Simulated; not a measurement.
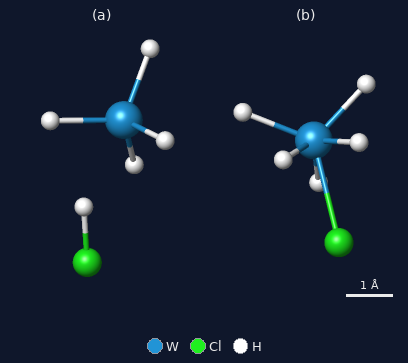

The structure of WH5Cl before (left) and after (right) a relaxation, at one scale.

The picture is a ball-and-stick view, seen from a free direction.

The run was meant to prepare an end point of a later path (reaction) calculation, from a guessed geometry; whether the relaxed structure still is that end point isn't judged here.

Method: RKS PBE0-D4/def2-SVP.

Input
```yaml
crystal:
  periodic: [false, false, false]
  atoms:
    - { symbol: W, position_ang: [-0.368324, 0.046537, -0.560184] }
    - { symbol: Cl, position_ang: [1.161853, -0.134565, 2.676312] }
    - { symbol: H, position_ang: [1.721836, 0.028257, 1.476581] }
    - { symbol: H, position_ang: [0.498842, 1.472194, -0.247126] }
    - { symbol: H, position_ang: [-1.780624, -0.003739, 0.384152] }
    - { symbol: H, position_ang: [0.692986, -1.252557, -0.29221] }
    - { symbol: H, position_ang: [-0.705269, -0.156126, -2.216225] }
basis:
  gaussian: { orbitals: def2-SVP }
hamiltonian:
  xc: pbe0
  dispersion: d4
relax:
  f_tol: 0.03
  max_steps: 50
```

Run as
```bash
dft run input.yaml --threads 1 --pin off --max-ram 2048MiB --backend cpu --events-out ev --progress --plain --runs-dir out
```

**Summarise the run.**

Over 14 geometry steps the energy falls by 49.4 kcal/mol. The largest force component goes from 1.1 to 0.016 eV/Å. The largest move after the best rigid fit is that of Cl2, 1.38 Å. By element the largest moves are Cl 1.38 Å, H 1.10 Å, W 0.60 Å. Among the contacts that change: W1–H3 2.918 → 1.653 Å, W1–Cl2 3.585 → 2.383 Å, Cl2–H3 1.334 → 2.409 Å, W1–H6 1.699 → 1.654 Å. New bonds form, among them: W1–Cl2 (3.58 → 2.38 Å), W1–H3 (2.92 → 1.65 Å). Bonds break, among them: Cl2–H3 (1.33 → 2.41 Å). Among the angles between lasting bonds that change: H6–W1–H7 100.7° → 67.4°, H5–W1–H6 114.1° → 127.3°, H4–W1–H6 107.1° → 118.7°. The run took 25 s on 1 thread of AMD EPYC 9R45 96-Core Processor (Zen 5), with other jobs on the host, peak memory 0.18 GiB.

Limits of the set-up: the start holds two separate molecules, 2.4 Å apart at their closest, whose relative position is a soft coordinate.
